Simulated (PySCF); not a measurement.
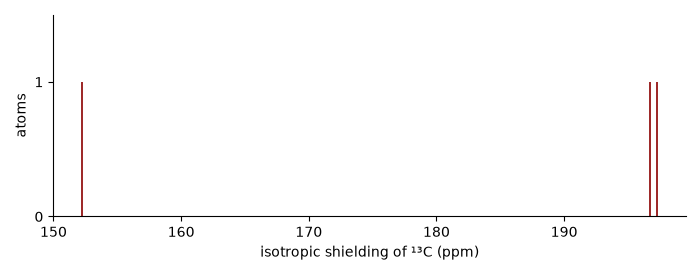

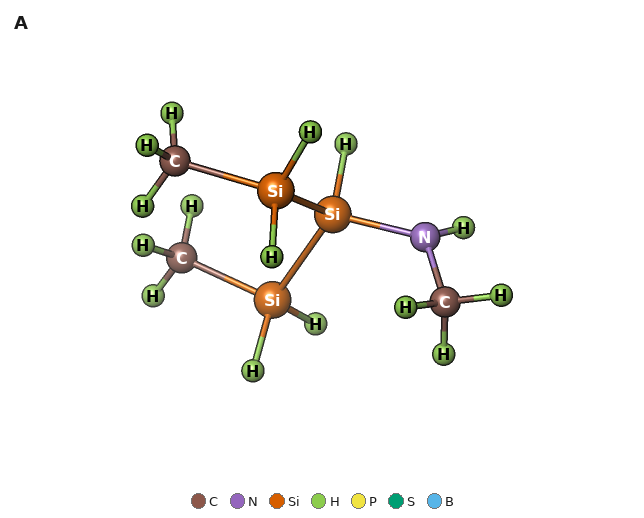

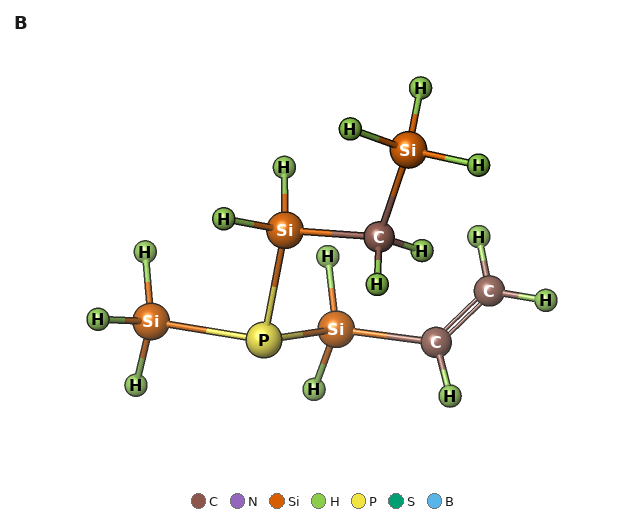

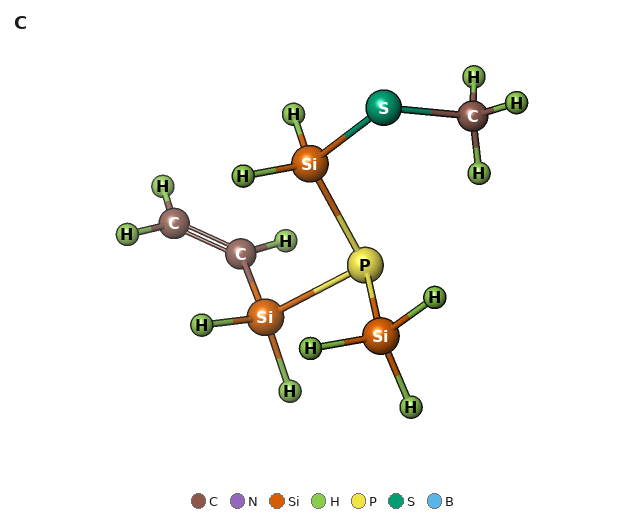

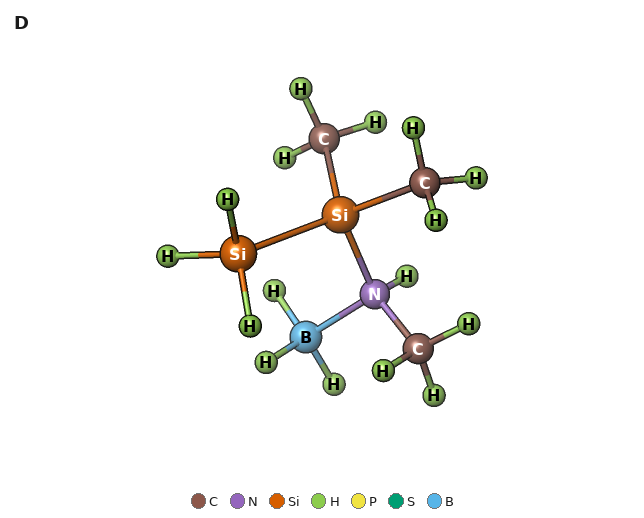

The sticks are computed shieldings of one of the molecules, for one fixed geometry (GFN2-xTB) with near-equal lines merged to their mean. Low shielding means a high chemical shift. Method: GIAO PBE0/pcSseg-1 NMR shielding, non-relativistic, gas phase (PySCF 2.14.0).

Which molecule gives this pattern?

A, `CN[SiH]([SiH2]C)[SiH2]C`. Its 3 C atoms give lines at 152.2, 196.7, 197.3 ppm.

The geometry is semi-empirical. Around B, P, Si such bond lengths and angles can be off by a tenth of an ångström or more and by several degrees, and values that hang on the shape move with them.

Time and hardware: 4 timed runs behind this (PBE0/pcSseg-1 NMR shielding; inputs of 21 to 23 atoms) needed 47 to 71 s of wall time each, on one thread of Arm Neoverse N1 or Arm Neoverse V2. The hosts were shared with other jobs, which can slow a run.
